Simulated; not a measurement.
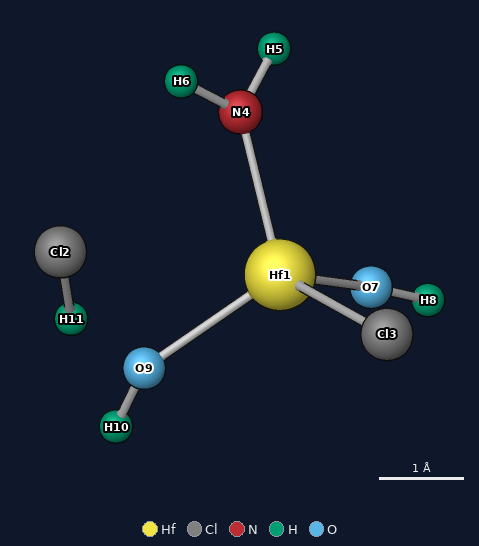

**Figure 1.** The input geometry (ball-and-stick view, seen at a tilt; atoms are numbered from 1 in the order of the input). Sticks mark near contacts.

# Run report: HfNH5Cl2O2, molecular dynamics (part 1 of 3)

System: HfNH5Cl2O2.
Method: RKS PBE0-D4/def2-SVP.

It belongs to a series of runs on one base structure; here: dynamics from the highest image of the converged band. Figures and captions count atoms from 1; the log counts them from 0 in places.

### Input file
```yaml
crystal:
  periodic: [false, false, false]
  atoms:
    - { symbol: Hf, position_ang: [0.069125, -0.537485, -0.357275] }
    - { symbol: Cl, position_ang: [1.366452, 0.872961, 2.432005] }
    - { symbol: Cl, position_ang: [2.130141, -0.041444, -1.444235] }
    - { symbol: "N", position_ang: [-1.027915, 1.108844, 0.024354] }
    - { symbol: H, position_ang: [-1.862153, 1.427002, -0.461419] }
    - { symbol: H, position_ang: [-0.797189, 1.764112, 0.769176] }
    - { symbol: O, position_ang: [-0.999593, -1.539279, -1.572049] }
    - { symbol: H, position_ang: [-1.373597, -2.032308, -2.300083] }
    - { symbol: O, position_ang: [0.363003, -1.602084, 1.302241] }
    - { symbol: H, position_ang: [0.274412, -2.50056, 1.627988] }
    - { symbol: H, position_ang: [0.979314, -0.390158, 2.254995] }
basis:
  gaussian: { orbitals: def2-SVP }
hamiltonian:
  xc: pbe0
  dispersion: d4
md:
  timestep: 0.5
  n_steps: 200
  ensemble: nve
  temperature: 100.0
  initial_velocities: maxwell_boltzmann
  seed: 10958
```

Hardware: 4 threads of Arm Neoverse V1, 24 GiB of memory available, shared host.

Launch command:
```bash
dft run input.yaml --threads 4 --pin off --max-ram 5120MiB --backend cpu --events-out ev --progress --plain --runs-dir out
```

### The program's output
```
Engine: dft, aarch64-unknown-linux-gnu
Functional definition: PBE0
  parameter a = 0.25
  parameter kappa = 0.804
  parameter beta = 0.06672455060314922
  exchange = (1 - a)*pbe_x(kappa = kappa, mu = beta*pi^2/3) + a*exact_x
  correlation = pbe_c(beta = beta)
1399 factors; integrals over basis functions are off by at most 3.5e-4 eV
mean field evaluation 1: about -31983.7425 eV, gradient 8.8e1 eV
mean field evaluation 2: about -31936.5725 eV, gradient 1.7e2 eV
mean field evaluation 4: about -31997.8315 eV, gradient 8.0e0 eV
mean field evaluation 8: about -31998.0106 eV, gradient 5.6e-1 eV
mean field evaluation 16: about -31998.0114 eV, gradient 6.7e-5 eV
mean field -31998.01143845 eV, -1175.9052313320 hartree, gradient 6.5e-5 eV, S^2 0.000000; 0 other end points of the search recorded, 0 dependent functions left out
the calculation of the forces begins
reference -31998.01150113 eV, -1175.9052336355 hartree; 37, 37 occupied and 98, 98 virtual orbitals, 1399 factors
md step     0: t =     0.00 fs  T =   100.0 K  F+E_penalty+E_count = -31998.25041529 eV  E_kin = 0.116334 eV  conserved = -31998.13408130 eV  (28 SCF iters)
these checks for a lower state are left out or cut short: starts, cluster_reference, orbital_swaps, neighbouring_geometries, increment
1399 factors; integrals over basis functions are off by at most 3.5e-4 eV
mean field -31998.01116303 eV, -1175.9052212105 hartree, gradient 1.5e-5 eV, S^2 0.000000; 0 other end points of the search recorded, 0 dependent functions left out
the calculation of the forces begins
reference -31998.01122572 eV, -1175.9052235144 hartree; 37, 37 occupied and 98, 98 virtual orbitals, 1399 factors
md step     1: t =     0.50 fs  T =    99.7 K  F+E_penalty+E_count = -31998.25004892 eV  E_kin = 0.115970 eV  conserved = -31998.13407845 eV  (33 SCF iters)
[... from here on the SCF iterations and repeated set-up lines of each step are left out, up to the last step ...]
md step     2: t =     1.00 fs  T =    98.9 K  F+E_penalty+E_count = -31998.24910422 eV  E_kin = 0.115033 eV  conserved = -31998.13407086 eV  (33 SCF iters)
md step     3: t =     1.50 fs  T =    97.7 K  F+E_penalty+E_count = -31998.24770090 eV  E_kin = 0.113639 eV  conserved = -31998.13406155 eV  (33 SCF iters)
md step     4: t =     2.00 fs  T =    96.2 K  F+E_penalty+E_count = -31998.24598464 eV  E_kin = 0.111930 eV  conserved = -31998.13405420 eV  (33 SCF iters)
md step     5: t =     2.50 fs  T =    94.6 K  F+E_penalty+E_count = -31998.24407053 eV  E_kin = 0.110019 eV  conserved = -31998.13405121 eV  (33 SCF iters)
md step     6: t =     3.00 fs  T =    92.8 K  F+E_penalty+E_count = -31998.24200467 eV  E_kin = 0.107952 eV  conserved = -31998.13405279 eV  (33 SCF iters)
md step     7: t =     3.50 fs  T =    90.9 K  F+E_penalty+E_count = -31998.23976119 eV  E_kin = 0.105704 eV  conserved = -31998.13405682 eV  (33 SCF iters)
md step     8: t =     4.00 fs  T =    88.7 K  F+E_penalty+E_count = -31998.23727525 eV  E_kin = 0.103215 eV  conserved = -31998.13406003 eV  (32 SCF iters)
md step     9: t =     4.50 fs  T =    86.3 K  F+E_penalty+E_count = -31998.23449542 eV  E_kin = 0.100436 eV  conserved = -31998.13405926 eV  (33 SCF iters)
md step    10: t =     5.00 fs  T =    83.7 K  F+E_penalty+E_count = -31998.23143057 eV  E_kin = 0.097377 eV  conserved = -31998.13405356 eV  (33 SCF iters)
md step    11: t =     5.50 fs  T =    80.9 K  F+E_penalty+E_count = -31998.22816621 eV  E_kin = 0.094122 eV  conserved = -31998.13404436 eV  (33 SCF iters)
md step    12: t =     6.00 fs  T =    78.1 K  F+E_penalty+E_count = -31998.22484242 eV  E_kin = 0.090807 eV  conserved = -31998.13403495 eV  (32 SCF iters)
md step    13: t =     6.50 fs  T =    75.3 K  F+E_penalty+E_count = -31998.22160364 eV  E_kin = 0.087575 eV  conserved = -31998.13402885 eV  (32 SCF iters)
md step    14: t =     7.00 fs  T =    72.7 K  F+E_penalty+E_count = -31998.21854554 eV  E_kin = 0.084518 eV  conserved = -31998.13402767 eV  (33 SCF iters)
md step    15: t =     7.50 fs  T =    70.2 K  F+E_penalty+E_count = -31998.21568778 eV  E_kin = 0.081657 eV  conserved = -31998.13403095 eV  (33 SCF iters)
md step    16: t =     8.00 fs  T =    67.9 K  F+E_penalty+E_count = -31998.21298332 eV  E_kin = 0.078948 eV  conserved = -31998.13403576 eV  (33 SCF iters)
md step    17: t =     8.50 fs  T =    65.6 K  F+E_penalty+E_count = -31998.21036030 eV  E_kin = 0.076321 eV  conserved = -31998.13403904 eV  (30 SCF iters)
md step    18: t =     9.00 fs  T =    63.4 K  F+E_penalty+E_count = -31998.20777031 eV  E_kin = 0.073732 eV  conserved = -31998.13403875 eV  (26 SCF iters)
md step    19: t =     9.50 fs  T =    61.2 K  F+E_penalty+E_count = -31998.20521991 eV  E_kin = 0.071185 eV  conserved = -31998.13403490 eV  (26 SCF iters)
md step    20: t =    10.00 fs  T =    59.1 K  F+E_penalty+E_count = -31998.20277047 eV  E_kin = 0.068741 eV  conserved = -31998.13402932 eV  (25 SCF iters)
md step    21: t =    10.50 fs  T =    57.2 K  F+E_penalty+E_count = -31998.20050982 eV  E_kin = 0.066485 eV  conserved = -31998.13402457 eV  (26 SCF iters)
md step    22: t =    11.00 fs  T =    55.4 K  F+E_penalty+E_count = -31998.19851253 eV  E_kin = 0.064490 eV  conserved = -31998.13402259 eV  (26 SCF iters)
md step    23: t =    11.50 fs  T =    54.0 K  F+E_penalty+E_count = -31998.19680962 eV  E_kin = 0.062786 eV  conserved = -31998.13402379 eV  (25 SCF iters)
md step    24: t =    12.00 fs  T =    52.7 K  F+E_penalty+E_count = -31998.19538225 eV  E_kin = 0.061355 eV  conserved = -31998.13402694 eV  (26 SCF iters)
md step    25: t =    12.50 fs  T =    51.7 K  F+E_penalty+E_count = -31998.19418089 eV  E_kin = 0.060151 eV  conserved = -31998.13402987 eV  (26 SCF iters)
md step    26: t =    13.00 fs  T =    50.8 K  F+E_penalty+E_count = -31998.19315870 eV  E_kin = 0.059128 eV  conserved = -31998.13403072 eV  (26 SCF iters)
md step    27: t =    13.50 fs  T =    50.1 K  F+E_penalty+E_count = -31998.19230091 eV  E_kin = 0.058272 eV  conserved = -31998.13402885 eV  (26 SCF iters)
md step    28: t =    14.00 fs  T =    49.5 K  F+E_penalty+E_count = -31998.19163473 eV  E_kin = 0.057610 eV  conserved = -31998.13402522 eV  (25 SCF iters)
md step    29: t =    14.50 fs  T =    49.2 K  F+E_penalty+E_count = -31998.19121511 eV  E_kin = 0.057193 eV  conserved = -31998.13402174 eV  (25 SCF iters)
md step    30: t =    15.00 fs  T =    49.1 K  F+E_penalty+E_count = -31998.19109500 eV  E_kin = 0.057075 eV  conserved = -31998.13402028 eV  (26 SCF iters)
md step    31: t =    15.50 fs  T =    49.2 K  F+E_penalty+E_count = -31998.19129689 eV  E_kin = 0.057275 eV  conserved = -31998.13402142 eV  (34 SCF iters)
md step    32: t =    16.00 fs  T =    49.7 K  F+E_penalty+E_count = -31998.19180149 eV  E_kin = 0.057777 eV  conserved = -31998.13402491 eV  (33 SCF iters)
md step    33: t =    16.50 fs  T =    50.3 K  F+E_penalty+E_count = -31998.19255574 eV  E_kin = 0.058527 eV  conserved = -31998.13402906 eV  (32 SCF iters)
md step    34: t =    17.00 fs  T =    51.1 K  F+E_penalty+E_count = -31998.19349643 eV  E_kin = 0.059464 eV  conserved = -31998.13403239 eV  (33 SCF iters)
md step    35: t =    17.50 fs  T =    52.0 K  F+E_penalty+E_count = -31998.19457289 eV  E_kin = 0.060539 eV  conserved = -31998.13403403 eV  (32 SCF iters)
md step    36: t =    18.00 fs  T =    53.1 K  F+E_penalty+E_count = -31998.19575873 eV  E_kin = 0.061724 eV  conserved = -31998.13403454 eV  (33 SCF iters)
md step    37: t =    18.50 fs  T =    54.2 K  F+E_penalty+E_count = -31998.19704644 eV  E_kin = 0.063012 eV  conserved = -31998.13403480 eV  (33 SCF iters)
md step    38: t =    19.00 fs  T =    55.4 K  F+E_penalty+E_count = -31998.19843211 eV  E_kin = 0.064396 eV  conserved = -31998.13403592 eV  (32 SCF iters)
md step    39: t =    19.50 fs  T =    56.6 K  F+E_penalty+E_count = -31998.19989848 eV  E_kin = 0.065860 eV  conserved = -31998.13403841 eV  (30 SCF iters)
md step    40: t =    20.00 fs  T =    57.9 K  F+E_penalty+E_count = -31998.20140685 eV  E_kin = 0.067365 eV  conserved = -31998.13404195 eV  (32 SCF iters)
md step    41: t =    20.50 fs  T =    59.2 K  F+E_penalty+E_count = -31998.20290206 eV  E_kin = 0.068857 eV  conserved = -31998.13404540 eV  (33 SCF iters)
md step    42: t =    21.00 fs  T =    60.4 K  F+E_penalty+E_count = -31998.20432817 eV  E_kin = 0.070280 eV  conserved = -31998.13404809 eV  (33 SCF iters)
md step    43: t =    21.50 fs  T =    61.5 K  F+E_penalty+E_count = -31998.20564304 eV  E_kin = 0.071594 eV  conserved = -31998.13404931 eV  (33 SCF iters)
md step    44: t =    22.00 fs  T =    62.6 K  F+E_penalty+E_count = -31998.20682609 eV  E_kin = 0.072776 eV  conserved = -31998.13404971 eV  (33 SCF iters)
md step    45: t =    22.50 fs  T =    63.5 K  F+E_penalty+E_count = -31998.20787045 eV  E_kin = 0.073820 eV  conserved = -31998.13405024 eV  (33 SCF iters)
md step    46: t =    23.00 fs  T =    64.2 K  F+E_penalty+E_count = -31998.20876744 eV  E_kin = 0.074716 eV  conserved = -31998.13405181 eV  (33 SCF iters)
md step    47: t =    23.50 fs  T =    64.8 K  F+E_penalty+E_count = -31998.20949266 eV  E_kin = 0.075438 eV  conserved = -31998.13405426 eV  (33 SCF iters)
md step    48: t =    24.00 fs  T =    65.3 K  F+E_penalty+E_count = -31998.21000654 eV  E_kin = 0.075950 eV  conserved = -31998.13405699 eV  (33 SCF iters)
md step    49: t =    24.50 fs  T =    65.5 K  F+E_penalty+E_count = -31998.21026798 eV  E_kin = 0.076210 eV  conserved = -31998.13405840 eV  (33 SCF iters)
md step    50: t =    25.00 fs  T =    65.5 K  F+E_penalty+E_count = -31998.21025681 eV  E_kin = 0.076199 eV  conserved = -31998.13405750 eV  (33 SCF iters)
md step    51: t =    25.50 fs  T =    65.3 K  F+E_penalty+E_count = -31998.20998817 eV  E_kin = 0.075934 eV  conserved = -31998.13405452 eV  (33 SCF iters)
md step    52: t =    26.00 fs  T =    64.9 K  F+E_penalty+E_count = -31998.20950965 eV  E_kin = 0.075459 eV  conserved = -31998.13405069 eV  (33 SCF iters)
md step    53: t =    26.50 fs  T =    64.3 K  F+E_penalty+E_count = -31998.20888178 eV  E_kin = 0.074834 eV  conserved = -31998.13404774 eV  (33 SCF iters)
md step    54: t =    27.00 fs  T =    63.7 K  F+E_penalty+E_count = -31998.20815181 eV  E_kin = 0.074105 eV  conserved = -31998.13404688 eV  (33 SCF iters)
md step    55: t =    27.50 fs  T =    63.0 K  F+E_penalty+E_count = -31998.20733475 eV  E_kin = 0.073287 eV  conserved = -31998.13404824 eV  (33 SCF iters)
md step    56: t =    28.00 fs  T =    62.2 K  F+E_penalty+E_count = -31998.20641147 eV  E_kin = 0.072361 eV  conserved = -31998.13405075 eV  (33 SCF iters)
md step    57: t =    28.50 fs  T =    61.3 K  F+E_penalty+E_count = -31998.20534530 eV  E_kin = 0.071293 eV  conserved = -31998.13405266 eV  (33 SCF iters)
md step    58: t =    29.00 fs  T =    60.2 K  F+E_penalty+E_count = -31998.20410895 eV  E_kin = 0.070057 eV  conserved = -31998.13405232 eV  (29 SCF iters)
md step    59: t =    29.50 fs  T =    59.0 K  F+E_penalty+E_count = -31998.20270928 eV  E_kin = 0.068660 eV  conserved = -31998.13404933 eV  (32 SCF iters)
md step    60: t =    30.00 fs  T =    57.7 K  F+E_penalty+E_count = -31998.20119525 eV  E_kin = 0.067151 eV  conserved = -31998.13404445 eV  (33 SCF iters)
md step    61: t =    30.50 fs  T =    56.4 K  F+E_penalty+E_count = -31998.19964483 eV  E_kin = 0.065605 eV  conserved = -31998.13403967 eV  (33 SCF iters)
md step    62: t =    31.00 fs  T =    55.1 K  F+E_penalty+E_count = -31998.19813394 eV  E_kin = 0.064097 eV  conserved = -31998.13403722 eV  (33 SCF iters)
md step    63: t =    31.50 fs  T =    53.9 K  F+E_penalty+E_count = -31998.19670261 eV  E_kin = 0.062664 eV  conserved = -31998.13403815 eV  (32 SCF iters)
md step    64: t =    32.00 fs  T =    52.7 K  F+E_penalty+E_count = -31998.19533777 eV  E_kin = 0.061296 eV  conserved = -31998.13404187 eV  (33 SCF iters)
md step    65: t =    32.50 fs  T =    51.5 K  F+E_penalty+E_count = -31998.19398286 eV  E_kin = 0.059937 eV  conserved = -31998.13404616 eV  (32 SCF iters)
md step    66: t =    33.00 fs  T =    50.3 K  F+E_penalty+E_count = -31998.19257247 eV  E_kin = 0.058524 eV  conserved = -31998.13404833 eV  (33 SCF iters)
md step    67: t =    33.50 fs  T =    49.0 K  F+E_penalty+E_count = -31998.19107375 eV  E_kin = 0.057027 eV  conserved = -31998.13404671 eV  (33 SCF iters)
md step    68: t =    34.00 fs  T =    47.7 K  F+E_penalty+E_count = -31998.18951231 eV  E_kin = 0.055471 eV  conserved = -31998.13404159 eV  (33 SCF iters)
md step    69: t =    34.50 fs  T =    46.4 K  F+E_penalty+E_count = -31998.18796796 eV  E_kin = 0.053933 eV  conserved = -31998.13403508 eV  (33 SCF iters)
md step    70: t =    35.00 fs  T =    45.1 K  F+E_penalty+E_count = -31998.18654180 eV  E_kin = 0.052512 eV  conserved = -31998.13403006 eV  (33 SCF iters)
md step    71: t =    35.50 fs  T =    44.1 K  F+E_penalty+E_count = -31998.18531189 eV  E_kin = 0.051283 eV  conserved = -31998.13402868 eV  (33 SCF iters)
md step    72: t =    36.00 fs  T =    43.2 K  F+E_penalty+E_count = -31998.18429979 eV  E_kin = 0.050268 eV  conserved = -31998.13403131 eV  (33 SCF iters)
md step    73: t =    36.50 fs  T =    42.5 K  F+E_penalty+E_count = -31998.18346509 eV  E_kin = 0.049428 eV  conserved = -31998.13403670 eV  (32 SCF iters)
md step    74: t =    37.00 fs  T =    41.9 K  F+E_penalty+E_count = -31998.18272832 eV  E_kin = 0.048687 eV  conserved = -31998.13404153 eV  (33 SCF iters)
md step    75: t =    37.50 fs  T =    41.2 K  F+E_penalty+E_count = -31998.18201454 eV  E_kin = 0.047971 eV  conserved = -31998.13404341 eV  (33 SCF iters)
md step    76: t =    38.00 fs  T =    40.6 K  F+E_penalty+E_count = -31998.18129181 eV  E_kin = 0.047250 eV  conserved = -31998.13404154 eV  (29 SCF iters)
md step    77: t =    38.50 fs  T =    40.0 K  F+E_penalty+E_count = -31998.18058755 eV  E_kin = 0.046551 eV  conserved = -31998.13403669 eV  (33 SCF iters)
md step    78: t =    39.00 fs  T =    39.5 K  F+E_penalty+E_count = -31998.17997503 eV  E_kin = 0.045944 eV  conserved = -31998.13403136 eV  (33 SCF iters)
md step    79: t =    39.50 fs  T =    39.1 K  F+E_penalty+E_count = -31998.17953471 eV  E_kin = 0.045506 eV  conserved = -31998.13402840 eV  (33 SCF iters)
md step    80: t =    40.00 fs  T =    38.9 K  F+E_penalty+E_count = -31998.17931025 eV  E_kin = 0.045281 eV  conserved = -31998.13402955 eV  (32 SCF iters)
md step    81: t =    40.50 fs  T =    38.9 K  F+E_penalty+E_count = -31998.17928206 eV  E_kin = 0.045248 eV  conserved = -31998.13403445 eV  (33 SCF iters)
md step    82: t =    41.00 fs  T =    39.0 K  F+E_penalty+E_count = -31998.17937269 eV  E_kin = 0.045332 eV  conserved = -31998.13404084 eV  (33 SCF iters)
md step    83: t =    41.50 fs  T =    39.1 K  F+E_penalty+E_count = -31998.17948208 eV  E_kin = 0.045436 eV  conserved = -31998.13404567 eV  (33 SCF iters)
md step    84: t =    42.00 fs  T =    39.1 K  F+E_penalty+E_count = -31998.17953480 eV  E_kin = 0.045488 eV  conserved = -31998.13404693 eV  (33 SCF iters)
md step    85: t =    42.50 fs  T =    39.1 K  F+E_penalty+E_count = -31998.17951359 eV  E_kin = 0.045470 eV  conserved = -31998.13404402 eV  (33 SCF iters)
md step    86: t =    43.00 fs  T =    39.0 K  F+E_penalty+E_count = -31998.17946440 eV  E_kin = 0.045426 eV  conserved = -31998.13403872 eV  (33 SCF iters)
md step    87: t =    43.50 fs  T =    39.1 K  F+E_penalty+E_count = -31998.17946840 eV  E_kin = 0.045434 eV  conserved = -31998.13403407 eV  (33 SCF iters)
md step    88: t =    44.00 fs  T =    39.2 K  F+E_penalty+E_count = -31998.17959695 eV  E_kin = 0.045564 eV  conserved = -31998.13403275 eV  (32 SCF iters)
md step    89: t =    44.50 fs  T =    39.4 K  F+E_penalty+E_count = -31998.17987198 eV  E_kin = 0.045837 eV  conserved = -31998.13403529 eV  (33 SCF iters)
md step    90: t =    45.00 fs  T =    39.7 K  F+E_penalty+E_count = -31998.18025334 eV  E_kin = 0.046213 eV  conserved = -31998.13404067 eV  (32 SCF iters)
md step    91: t =    45.50 fs  T =    40.1 K  F+E_penalty+E_count = -31998.18065646 eV  E_kin = 0.046610 eV  conserved = -31998.13404627 eV  (32 SCF iters)
md step    92: t =    46.00 fs  T =    40.4 K  F+E_penalty+E_count = -31998.18099345 eV  E_kin = 0.046944 eV  conserved = -31998.13404928 eV  (33 SCF iters)
md step    93: t =    46.50 fs  T =    40.5 K  F+E_penalty+E_count = -31998.18121611 eV  E_kin = 0.047168 eV  conserved = -31998.13404802 eV  (32 SCF iters)
md step    94: t =    47.00 fs  T =    40.7 K  F+E_penalty+E_count = -31998.18134048 eV  E_kin = 0.047297 eV  conserved = -31998.13404329 eV  (29 SCF iters)
md step    95: t =    47.50 fs  T =    40.7 K  F+E_penalty+E_count = -31998.18143863 eV  E_kin = 0.047402 eV  conserved = -31998.13403709 eV  (33 SCF iters)
md step    96: t =    48.00 fs  T =    40.9 K  F+E_penalty+E_count = -31998.18160541 eV  E_kin = 0.047573 eV  conserved = -31998.13403233 eV  (33 SCF iters)
md step    97: t =    48.50 fs  T =    41.2 K  F+E_penalty+E_count = -31998.18191437 eV  E_kin = 0.047883 eV  conserved = -31998.13403101 eV  (33 SCF iters)
md step    98: t =    49.00 fs  T =    41.6 K  F+E_penalty+E_count = -31998.18238686 eV  E_kin = 0.048354 eV  conserved = -31998.13403331 eV  (33 SCF iters)
md step    99: t =    49.50 fs  T =    42.1 K  F+E_penalty+E_count = -31998.18298856 eV  E_kin = 0.048951 eV  conserved = -31998.13403765 eV  (32 SCF iters)
md step   100: t =    50.00 fs  T =    42.6 K  F+E_penalty+E_count = -31998.18365321 eV  E_kin = 0.049612 eV  conserved = -31998.13404167 eV  (33 SCF iters)
md step   101: t =    50.50 fs  T =    43.2 K  F+E_penalty+E_count = -31998.18431951 eV  E_kin = 0.050276 eV  conserved = -31998.13404344 eV  (32 SCF iters)
md step   102: t =    51.00 fs  T =    43.8 K  F+E_penalty+E_count = -31998.18496124 eV  E_kin = 0.050919 eV  conserved = -31998.13404236 eV  (33 SCF iters)
md step   103: t =    51.50 fs  T =    44.3 K  F+E_penalty+E_count = -31998.18559614 eV  E_kin = 0.051557 eV  conserved = -31998.13403959 eV  (33 SCF iters)
md step   104: t =    52.00 fs  T =    44.9 K  F+E_penalty+E_count = -31998.18626972 eV  E_kin = 0.052233 eV  conserved = -31998.13403673 eV  (33 SCF iters)
md step   105: t =    52.50 fs  T =    45.5 K  F+E_penalty+E_count = -31998.18702601 eV  E_kin = 0.052990 eV  conserved = -31998.13403595 eV  (32 SCF iters)
md step   106: t =    53.00 fs  T =    46.3 K  F+E_penalty+E_count = -31998.18787741 eV  E_kin = 0.053840 eV  conserved = -31998.13403790 eV  (32 SCF iters)
```

Run time: the PBE0-D4/def2-SVP dynamics run behind this (11 atoms in its input) took 10 min of wall time on 4 threads of Arm Neoverse V1. The machine was shared, and the program was a development build.
